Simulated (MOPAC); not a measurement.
# Geometry relaxation of CH₅BN₂ (part 1 of 2)

- system: CH₅BN₂, SMILES B1NCN1
- method: PM6-D3H4, closed shell, dispersion D3H4 (MOPAC 23.2.5)

The atoms were displaced at random from an optimised geometry.

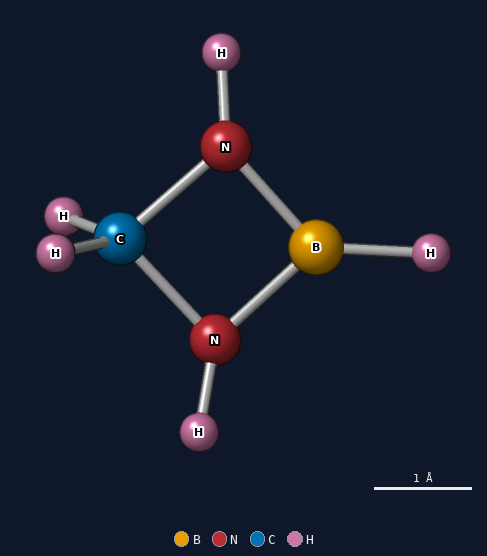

Fig. 1: The input geometry (ball-and-stick view, seen at a tilt). Bond lengths as drawn: B–H 1.20 Å, B–N 1.41 to 1.44 Å, C–H 1.08 to 1.10 Å, C–N 1.45 to 1.47 Å and H–N 1.00 Å.

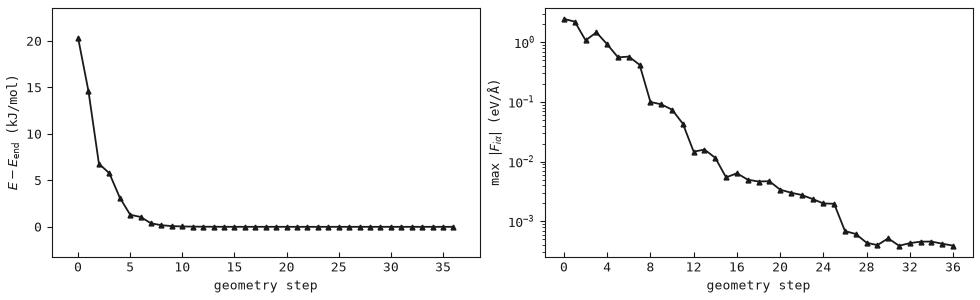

Fig. 2: Progress of the relaxation, step by step (steps are counted from 0).

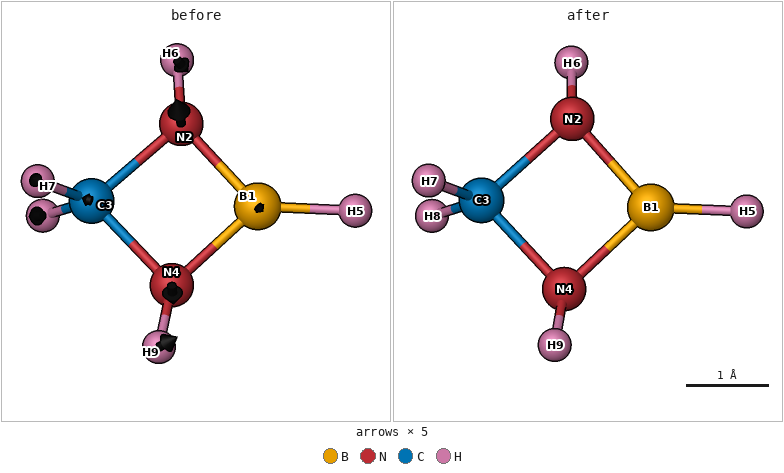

Fig. 3: Before (left) and after (right) the relaxation, at one scale (ball-and-stick view, seen at a tilt). The black arrows give the displacements, magnified 5 times. The largest move after the best rigid fit is that of N2, 0.095 Å. By element the largest moves are N 0.095 Å, H 0.061 Å, C 0.027 Å, B 0.020 Å. Distances before and after: B1–N2 1.412 → 1.468 Å, C3–N4 1.451 → 1.503 Å, C3–H8 1.080 → 1.117 Å, N2–C3 1.470 → 1.503 Å. Among the angles that change: B1–N2–H6 137.0° → 129.3°, B1–N4–H9 135.5° → 129.3°, N2–C3–H7 115.9° → 111.8°. After 36 geometry steps the energy has fallen by 20.3 kJ/mol. The largest force component goes from 2.5 to 0.00039 eV/Å. (Atoms are counted from 1 in the order of the input.)

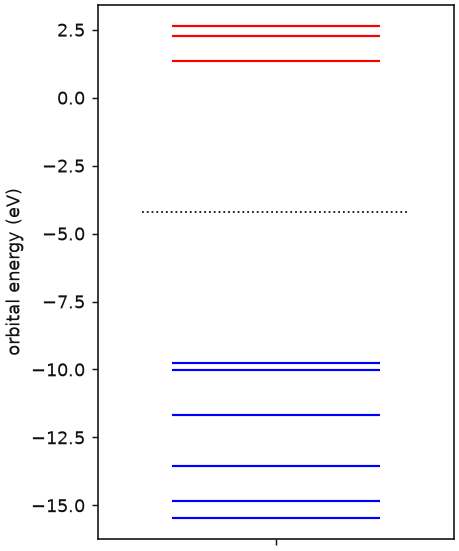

Fig. 4: Orbital energies near the frontier; the dotted line parts filled from empty levels, and levels within 0.02 eV of each other stand side by side. Highest filled −9.75 eV, lowest empty 1.36 eV, 11.11 eV apart.

The input that produced these results follows, with the program's output.

**Input (input.mop)**
```
PM6-D3H4 CYCLES=300 GNORM=0.01 BONDS DISP MULLIK EF AUX(PRECISION=9) THREADS=1
CH5BN2, PM6-D3H4
B1NCN1
B     -0.539430     0.907597    -0.435673
N      0.755591     0.370078    -0.605103
C      0.422735    -0.719753     0.322984
N     -0.887169    -0.124085     0.511753
H     -1.106196     1.871481    -0.861119
H      1.675308     0.720532    -0.761877
H      0.411121    -1.727114    -0.107632
H      1.044576    -0.715854     1.206040
H     -1.711439    -0.656759     0.719379
```

Launch command:
```bash
mopac input.mop
```

**What the program printed**
```
MOPAC v23.2.5
PM6-D3H4 CALCULATION RESULTS

 *  PM6-D3H4   - CORRECT DISPERSION AND HYDROGEN BOND TERMS USING THE D3H4 METHOD
 *  EF         - USE EF ROUTINE FOR MINIMUM SEARCH
 *  THREADS=1  - MULTI-THREADING NOT USED
 *  CYCLES=    - DO A MAXIMUM OF 300 STEPS
 *  GNORM      - EXIT WHEN GRADIENT NORM DROPS BELOW 0.010
 *  AUX        - OUTPUT AUXILIARY INFORMATION
 *  DISP       - PRINT DISPERSION AND HYDROGEN BOND ENERGIES
 *  BONDS      - FINAL BOND-ORDER MATRIX TO BE PRINTED
 *  MULLIK     - THE MULLIKEN ANALYSIS TO BE PERFORMED
PM6-D3H4 CYCLES=300 GNORM=0.01 BONDS DISP MULLIK EF AUX(PRECISION=9) THREADS=1
 CH5BN2, PM6-D3H4
 B1NCN1
   ATOM   CHEMICAL          X               Y               Z
  NUMBER   SYMBOL      (ANGSTROMS)     (ANGSTROMS)     (ANGSTROMS)

     1       B         -0.53943000  *   0.90759700  *  -0.43567300  *
     2       N          0.75559100  *   0.37007800  *  -0.60510300  *
     3       C          0.42273500  *  -0.71975300  *   0.32298400  *
     4       N         -0.88716900  *  -0.12408500  *   0.51175300  *
     5       H         -1.10619600  *   1.87148100  *  -0.86111900  *
     6       H          1.67530800  *   0.72053200  *  -0.76187700  *
     7       H          0.41112100  *  -1.72711400  *  -0.10763200  *
     8       H          1.04457600  *  -0.71585400  *   1.20604000  *
     9       H         -1.71143900  *  -0.65675900  *   0.71937900  *

          CARTESIAN COORDINATES

    NO.       ATOM           X           Y           Z

     1         B         -0.5394      0.9076     -0.4357
     2         N          0.7556      0.3701     -0.6051
     3         C          0.4227     -0.7198      0.3230
     4         N         -0.8872     -0.1241      0.5118
     5         H         -1.1062      1.8715     -0.8611
     6         H          1.6753      0.7205     -0.7619
     7         H          0.4111     -1.7271     -0.1076
     8         H          1.0446     -0.7159      1.2060
     9         H         -1.7114     -0.6568      0.7194

           Empirical Formula: C H5 N2 B  =     9 atoms

      MOLECULAR POINT GROUP   :   C1

      RHF CALCULATION, NO. OF DOUBLY OCCUPIED LEVELS = 11

          Geometry optimization using EF

          DIAGONAL MATRIX USED AS START HESSIAN

 CYCLE:     1 TIME:   0.000 TIME LEFT:  2.00D  GRAD.:   120.079 HEAT:  2.814964
 CYCLE:     2 TIME:   0.008 TIME LEFT:  2.00D  GRAD.:   114.229 HEAT:  1.438465
 CYCLE:     3 TIME:   0.000 TIME LEFT:  2.00D  GRAD.:    56.935 HEAT:-0.4258585
 CYCLE:     4 TIME:   0.000 TIME LEFT:  2.00D  GRAD.:    63.727 HEAT:-0.6699061
 CYCLE:     5 TIME:   0.000 TIME LEFT:  2.00D  GRAD.:    41.173 HEAT: -1.297044
 CYCLE:     6 TIME:   0.000 TIME LEFT:  2.00D  GRAD.:    24.207 HEAT: -1.738451
 CYCLE:     7 TIME:   0.000 TIME LEFT:  2.00D  GRAD.:    20.617 HEAT: -1.795377
 CYCLE:     8 TIME:   0.000 TIME LEFT:  2.00D  GRAD.:    12.914 HEAT: -1.958666
 CYCLE:     9 TIME:   0.000 TIME LEFT:  2.00D  GRAD.:     5.713 HEAT: -2.006965
 CYCLE:    10 TIME:   0.008 TIME LEFT:  2.00D  GRAD.:     3.233 HEAT: -2.030080
 CYCLE:    11 TIME:   0.000 TIME LEFT:  2.00D  GRAD.:     3.260 HEAT: -2.038936
 CYCLE:    12 TIME:   0.000 TIME LEFT:  2.00D  GRAD.:     1.885 HEAT: -2.043598
 CYCLE:    13 TIME:   0.000 TIME LEFT:  2.00D  GRAD.:     0.876 HEAT: -2.045551
 CYCLE:    14 TIME:   0.000 TIME LEFT:  2.00D  GRAD.:     0.848 HEAT: -2.046829
 CYCLE:    15 TIME:   0.000 TIME LEFT:  2.00D  GRAD.:     0.590 HEAT: -2.047680
 CYCLE:    16 TIME:   0.000 TIME LEFT:  2.00D  GRAD.:     0.337 HEAT: -2.048233
 CYCLE:    17 TIME:   0.000 TIME LEFT:  2.00D  GRAD.:     0.306 HEAT: -2.048279
 CYCLE:    18 TIME:   0.000 TIME LEFT:  2.00D  GRAD.:     0.258 HEAT: -2.048223
 CYCLE:    19 TIME:   0.000 TIME LEFT:  2.00D  GRAD.:     0.219 HEAT: -2.048231
 CYCLE:    20 TIME:   0.000 TIME LEFT:  2.00D  GRAD.:     0.196 HEAT: -2.048346
 CYCLE:    21 TIME:   0.000 TIME LEFT:  2.00D  GRAD.:     0.179 HEAT: -2.048503
 CYCLE:    22 TIME:   0.008 TIME LEFT:  2.00D  GRAD.:     0.141 HEAT: -2.048641
 CYCLE:    23 TIME:   0.000 TIME LEFT:  2.00D  GRAD.:     0.116 HEAT: -2.048721
 CYCLE:    24 TIME:   0.000 TIME LEFT:  2.00D  GRAD.:     0.113 HEAT: -2.048768
 CYCLE:    25 TIME:   0.000 TIME LEFT:  2.00D  GRAD.:     0.118 HEAT: -2.048799
 CYCLE:    26 TIME:   0.000 TIME LEFT:  2.00D  GRAD.:     0.095 HEAT: -2.048813
 CYCLE:    27 TIME:   0.000 TIME LEFT:  2.00D  GRAD.:     0.041 HEAT: -2.048807
 CYCLE:    28 TIME:   0.000 TIME LEFT:  2.00D  GRAD.:     0.031 HEAT: -2.048811
 CYCLE:    29 TIME:   0.000 TIME LEFT:  2.00D  GRAD.:     0.026 HEAT: -2.048808
 CYCLE:    30 TIME:   0.000 TIME LEFT:  2.00D  GRAD.:     0.025 HEAT: -2.048804
 CYCLE:    31 TIME:   0.008 TIME LEFT:  2.00D  GRAD.:     0.023 HEAT: -2.048794
 CYCLE:    32 TIME:   0.000 TIME LEFT:  2.00D  GRAD.:     0.021 HEAT: -2.048791
 CYCLE:    33 TIME:   0.000 TIME LEFT:  2.00D  GRAD.:     0.022 HEAT: -2.048787
 CYCLE:    34 TIME:   0.000 TIME LEFT:  2.00D  GRAD.:     0.022 HEAT: -2.048782
 CYCLE:    35 TIME:   0.000 TIME LEFT:  2.00D  GRAD.:     0.023 HEAT: -2.048800
 CYCLE:    36 TIME:   0.000 TIME LEFT:  2.00D  GRAD.:     0.022 HEAT: -2.048787
 CYCLE:    37 TIME:   0.000 TIME LEFT:  2.00D  GRAD.:     0.021 HEAT: -2.048790

 HEAT OF FORMATION IS ESSENTIALLY STATIONARY

 -------------------------------------------------------------------------------
 PM6-D3H4 CYCLES=300 GNORM=0.01 BONDS DISP MULLIK EF AUX(PRECISION=9) THREADS=1
 CH5BN2, PM6-D3H4
 B1NCN1

     GEOMETRY OPTIMISED USING EIGENVECTOR FOLLOWING (EF).
     SCF FIELD WAS ACHIEVED

                              PM6-D3H4 CALCULATION

          FINAL HEAT OF FORMATION =         -2.04879 KCAL/MOL =      -8.57214 KJ/MOL

          TOTAL ENERGY            =     -13960.93159 KCAL/MOL = ELECTRONIC ENERGY + CORE-CORE REPULSION
          ENERGY OF ATOMS         =      13957.81199 KCAL/MOL
                              SUM =         -3.11960 KCAL/MOL
          DISPERSION ENERGY       =         -0.42531 KCAL/MOL
          H - H CORRECTION ENERGY =          1.52660 KCAL/MOL
          MM CORRECTION FOR >N-   =         -0.03048 KCAL/MOL
                              SUM =         -2.04879 KCAL/MOL = FINAL HEAT OF FORMATION

          TOTAL ENERGY            =       -605.40329 EV
          ELECTRONIC ENERGY       =      -1971.74749 EV
          CORE-CORE REPULSION     =       1366.34420 EV
          COSMO AREA              =         94.80 SQUARE ANGSTROMS
          COSMO VOLUME            =         78.16 CUBIC ANGSTROMS

          GRADIENT NORM           =          0.02063          =       0.00688 PER ATOM
          IONIZATION POTENTIAL    =          9.753590 EV
          HOMO LUMO ENERGIES (EV) =         -9.754  1.357
          NO. OF FILLED LEVELS    =         11
          MOLECULAR WEIGHT        =         55.8739         POINT GROUP:  C2

          MOLECULAR DIMENSIONS (Angstroms)

            Atom       Atom       Distance
            H     8    H     5     3.98901
            H     9    H     6     3.91692
            H     5    H     7     1.74160

          SCF CALCULATIONS        =         40

          WALL-CLOCK TIME         =      0.031 SECONDS
          COMPUTATION TIME        =      0.028 SECONDS

   ATOM   CHEMICAL          X               Y               Z
  NUMBER   SYMBOL      (ANGSTROMS)     (ANGSTROMS)     (ANGSTROMS)

     1       B         -0.55242429  *   0.92479187  *  -0.42693474  *
     2       N          0.77242540  *   0.33962145  *  -0.66832439  *
     3       C          0.44232063  *  -0.73189922  *   0.33293230  *
     4       N         -0.90651556  *  -0.10691720  *   0.55598348  *
     5       H         -1.11611982  *   1.86292386  *  -0.85763540  *
     6       H          1.66547039  *   0.78452131  *  -0.69231806  *
     7       H          0.42254725  *  -1.74555397  *  -0.13471054  *
     8       H          1.06390587  *  -0.72040819  *   1.26040502  *
     9       H         -1.73812427  *  -0.65404101  *   0.62688570  *

                             CARTESIAN COORDINATES

   1    B       -0.552424286     0.924791875    -0.426934740
   2    N        0.772425399     0.339621447    -0.668324386
   3    C        0.442320625    -0.731899220     0.332932300
   4    N       -0.906515559    -0.106917199     0.555983476
   5    H       -1.116119818     1.862923865    -0.857635396
   6    H        1.665470387     0.784521306    -0.692318058
   7    H        0.422547246    -1.745553972    -0.134710535
   8    H        1.063905865    -0.720408187     1.260405018
   9    H       -1.738124273    -0.654041008     0.626885705

           Empirical Formula: C H5 N2 B  =     9 atoms

      MOLECULAR POINT GROUP   :   C2

                  EIGENVALUES
 -32.55410 -28.00730 -22.45465 -19.26959 -16.33430 -15.44826 -14.82376 -13.54309
 -11.66998 -10.00676  -9.75359   1.35694   2.27882   2.62483   3.43593   4.72017
   5.14827   5.21078   5.48744   6.78586   7.23886

              NET ATOMIC CHARGES AND DIPOLE CONTRIBUTIONS

  ATOM NO.   TYPE          CHARGE      No. of ELECS.   s-Pop       p-Pop
    1          B           0.082934        2.9171     1.05730     1.85977
    2          N          -0.473702        5.4737     1.55831     3.91540
    3          C           0.008001        3.9920     1.10987     2.88213
    4          N          -0.473749        5.4737     1.55828     3.91547
    5          H           0.098486        0.9015     0.90151
    6          H           0.248150        0.7518     0.75185
    7          H           0.130865        0.8691     0.86913
    8          H           0.130862        0.8691     0.86914
    9          H           0.248154        0.7518     0.75185
 DIPOLE           X         Y         Z       TOTAL
 POINT-CHG.     0.422    -0.702     0.322     0.880
 HYBRID         0.271    -0.451     0.207     0.566
 SUM            0.693    -1.154     0.529     1.446

          ATOMIC ORBITAL ELECTRON POPULATIONS

     Atom    s        px        py        pz
    1  B   1.05730   0.66847   0.71143   0.47986
    2  N   1.55831   1.17585   1.26216   1.47739
    3  C   1.10987   0.89477   1.00059   0.98678
    4  N   1.55828   1.10684   1.25045   1.55817
    5  H   0.90151
    6  H   0.75185
    7  H   0.86913
    8  H   0.86914
    9  H   0.75185

          BONDING CONTRIBUTION OF EACH M.O.

  1.5441  1.3920  1.7775  1.9571  1.7361  1.9130  2.0451  2.0178  2.0388  1.3990
  0.5991 -1.3479 -1.7883 -2.0605 -1.9833 -1.7458 -1.9361 -1.9913 -1.8795 -1.8475
 -1.8392

            (VALENCIES)   BOND ORDERS

     1  B     (3.408)     2  N 1.189     4  N 1.189     5  H 0.960     3  C 0.022     9  H 0.012     6  H 0.012
                          7  H 0.012     8  H 0.012

     2  N     (3.132)     1  B 1.189     3  C 0.970     6  H 0.896     4  N 0.043     9  H 0.020

     3  C     (3.915)     2  N 0.970     4  N 0.970     7  H 0.964     8  H 0.964     1  B 0.022     5  H 0.012

     4  N     (3.132)     1  B 1.189     3  C 0.970     9  H 0.896     2  N 0.043     6  H 0.020

     5  H     (0.990)     1  B 0.960     3  C 0.012

     6  H     (0.938)     2  N 0.896     4  N 0.020     1  B 0.012

     7  H     (0.983)     3  C 0.964     1  B 0.012

     8  H     (0.983)     3  C 0.964     1  B 0.012

     9  H     (0.938)     4  N 0.896     2  N 0.020     1  B 0.012

           MULLIKEN POPULATION ANALYSIS

        MULLIKEN POPULATIONS AND CHARGES

      NO.  ATOM   POPULATION      CHARGE
        1    B     2.789104      0.210896
        2    N     5.643188     -0.643188
        3    C     4.034292     -0.034292
        4    N     5.643243     -0.643243
        5    H     0.864124      0.135876
        6    H     0.686165      0.313835
        7    H     0.826861      0.173139
        8    H     0.826871      0.173129
        9    H     0.686151      0.313849

          Chemical-Potential Equalization

          Energy                    =                  NaN   kcal/mol
          Pot(1)                    =                  NaN   eV
          Dipole correction(1)      =                  NaN   au

 *                    *
 * JOB ENDED NORMALLY *
 *                    *

 TOTAL JOB TIME:             0.03 SECONDS

 == MOPAC DONE ==
```

**Trajectory as extended XYZ (Å, eV, eV/Å), 37 frames, from step=0 to step=36**
```
9
Properties=species:S:1:pos:R:3:forces:R:3 step=0 energy=0.12207
B    -0.5394    0.9076   -0.4357   -1.6425   1.9552  -0.5413
N     0.7556    0.3701   -0.6051    2.1809   0.1973  -1.5529
C     0.4227   -0.7198    0.3230    1.0705  -1.1868   0.2149
N    -0.8872   -0.1241    0.5118   -2.4721  -0.0487   1.2685
H    -1.1062    1.8715   -0.8611    0.2165  -0.4659   0.1683
H     1.6753    0.7205   -0.7619   -0.1099   0.0462  -0.0072
H     0.4111   -1.7271   -0.1076    0.0620  -0.6338  -0.5227
H     1.0446   -0.7159    1.2060    0.6238  -0.0565   1.1485
H    -1.7114   -0.6568    0.7194    0.0708   0.1929  -0.1761
9
Properties=species:S:1:pos:R:3:forces:R:3 step=1 energy=0.06238
B    -0.5617    0.9455   -0.4506    1.0811  -2.2157   1.3035
N     0.7912    0.3766   -0.6371   -2.0798  -0.9567   0.4296
C     0.4402   -0.7464    0.3335   -0.3782   1.2577  -0.4841
N    -0.9235   -0.1331    0.5411    1.5839   1.5058  -0.8696
H    -1.1028    1.8604   -0.8566   -0.5707   0.8841  -0.4237
H     1.6748    0.7233   -0.7555    0.8811   0.4737  -0.0336
H     0.4140   -1.7406   -0.1227    0.0888  -0.3906  -0.3455
H     1.0529   -0.7176    1.2424    0.2416  -0.0535   0.4850
H    -1.7105   -0.6560    0.7093   -0.8478  -0.5048  -0.0616
9
Properties=species:S:1:pos:R:3:forces:R:3 step=2 energy=-0.01847
B    -0.5606    0.9173   -0.4119    0.1345   1.0774  -0.9182
N     0.7822    0.3624   -0.6499   -0.6097  -0.5560   0.1643
C     0.4452   -0.7317    0.3247    0.1168  -0.0018   0.5961
N    -0.9214   -0.1069    0.5271    0.5727  -0.8630   0.5714
H    -1.1092    1.8719   -0.8747    0.1755  -0.3986   0.2500
H     1.6852    0.7377   -0.7506    0.1960   0.2449   0.0809
H     0.4177   -1.7574   -0.1517    0.0947   0.4394   0.2000
H     1.0599   -0.7177    1.3023   -0.4671  -0.0550  -0.8416
H    -1.7203   -0.6683    0.6955   -0.2133   0.1127  -0.1029
9
Properties=species:S:1:pos:R:3:forces:R:3 step=3 energy=-0.02905
B    -0.5513    0.9330   -0.4440   -0.3041  -0.4123   0.5314
N     0.7589    0.3436   -0.6345    1.4679   0.8452  -0.9553
C     0.4430   -0.7187    0.3379   -0.0770  -1.2321  -0.1742
N    -0.9026   -0.1186    0.5413   -0.6579   0.4114   0.1465
H    -1.1100    1.8722   -0.8575   -0.1004   0.1369  -0.1109
H     1.6933    0.7534   -0.7396   -0.7314  -0.2659   0.1072
H     0.4195   -1.7478   -0.1637    0.0791   0.4357   0.3140
H     1.0531   -0.7226    1.2565    0.1923  -0.0522   0.2881
H    -1.7288   -0.6714    0.6742    0.1315   0.1332  -0.1469
9
Properties=species:S:1:pos:R:3:forces:R:3 step=4 energy=-0.05625
B    -0.5530    0.9261   -0.4278   -0.1508   0.2506  -0.0797
N     0.7698    0.3605   -0.6612    0.1773  -0.7270   0.3719
C     0.4396   -0.7405    0.3467   -0.1066   0.8491  -0.9236
N    -0.9063   -0.1147    0.5417   -0.2038   0.0020   0.2347
H    -1.1111    1.8737   -0.8650    0.0531  -0.1878   0.1071
H     1.6855    0.7509   -0.7254   -0.1355   0.1072   0.0099
H     0.4210   -1.7297   -0.1330    0.0327  -0.4091  -0.1744
H     1.0512   -0.7228    1.2484    0.3439   0.0128   0.5474
H    -1.7292   -0.6681    0.6596   -0.0101   0.1022  -0.0932
9
Properties=species:S:1:pos:R:3:forces:R:3 step=5 energy=-0.07539
B    -0.5575    0.9258   -0.4280    0.2095  -0.0769   0.0177
N     0.7792    0.3513   -0.6549   -0.5289  -0.0782  -0.0754
C     0.4396   -0.7297    0.3233    0.1655   0.1329   0.5597
N    -0.9123   -0.1139    0.5514    0.2894   0.2391  -0.1134
H    -1.1112    1.8687   -0.8655   -0.0017  -0.0584   0.0367
H     1.6804    0.7515   -0.7236    0.1291   0.1535   0.0386
H     0.4227   -1.7346   -0.1304    0.0190  -0.2720  -0.1875
H     1.0564   -0.7208    1.2690   -0.1025   0.0033  -0.2067
H    -1.7282   -0.6658    0.6567   -0.1795  -0.0434  -0.0696
9
Properties=species:S:1:pos:R:3:forces:R:3 step=6 energy=-0.07785
B    -0.5567    0.9259   -0.4251    0.2110  -0.0394  -0.0738
N     0.7741    0.3438   -0.6614   -0.0716   0.0522  -0.0073
C     0.4428   -0.7221    0.3392   -0.0186  -0.5754  -0.3196
N    -0.9109   -0.1096    0.5473    0.0386  -0.0410   0.1399
H    -1.1114    1.8645   -0.8566   -0.0653   0.0734  -0.0333
H     1.6810    0.7580   -0.7193   -0.0993   0.0596   0.0388
H     0.4237   -1.7486   -0.1549    0.0253   0.4135   0.2801
H     1.0576   -0.7220    1.2666    0.0201   0.0041   0.0237
H    -1.7311   -0.6675    0.6457   -0.0402   0.0529  -0.0484
9
Properties=species:S:1:pos:R:3:forces:R:3 step=7 energy=-0.08494
B    -0.5525    0.9249   -0.4312   -0.1105   0.0485   0.0894
N     0.7680    0.3469   -0.6599    0.4193  -0.0567  -0.0651
C     0.4431   -0.7319    0.3333   -0.0793   0.0950   0.0083
N    -0.9075   -0.1076    0.5541   -0.0533  -0.0944   0.0485
H    -1.1128    1.8660   -0.8577   -0.0216   0.0060  -0.0180
H     1.6808    0.7635   -0.7127   -0.2392  -0.0186   0.0027
H     0.4246   -1.7393   -0.1414    0.0108  -0.0668  -0.0022
H     1.0564   -0.7210    1.2654    0.0387  -0.0093  -0.0069
H    -1.7332   -0.6670    0.6371    0.0350   0.0963  -0.0568
```
